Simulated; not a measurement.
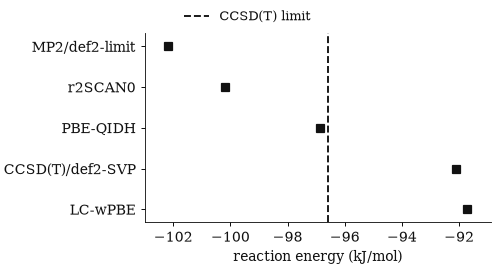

Electronic reaction energy of CH₄BInO ([InH2][B]1CO1) + H₂S (S) → InH₃S ([SH][InH2]) + CH₃BO (B1CO1) (SMILES in brackets) at several levels (functionals in def2-TZVPP unless a basis is named), isolated molecules at PBE0-D4 triple-zeta geometries, minima by their frequencies, no zero-point or thermal terms. The line is frozen-core CCSD(T) at the basis limit (MP2 extrapolated from triple and quadruple zeta, plus CCSD(T) less MP2 in a smaller set). PBE-QIDH holds a correlation term that converges slowly with the basis, so part of the distance to the limit is basis error. No dispersion term is added to PBE-QIDH. The distance of CCSD(T)/def2-SVP to the limit includes basis error. Core potentials past Kr. The limit lies 6.2 kJ/mol from CCSD(T)/def2-TZVPP, so the line itself is uncertain by a part of that.

Which level comes closest to the line (CCSD(T) limit), and which misses most?

Closest PBE-QIDH (−96.9 kJ/mol), against −96.6 kJ/mol; farthest MP2/def2-limit (−102.2 kJ/mol).

What do zero-point energy and temperature add?

Zero-point change 6.4 kJ/mol; at 298.15 K and 1 bar the CCSD(T) limit plus thermal terms gives an enthalpy of reaction of −93.5 and a free energy of −93.7 kJ/mol (harmonic PBE0-D4 modes, ideal gas).

Known limits of this run: outer-core shells are correlated without core-valence functions, which makes the correlated values less sure; spin-orbit coupling is left out, and with In it can shift these values.
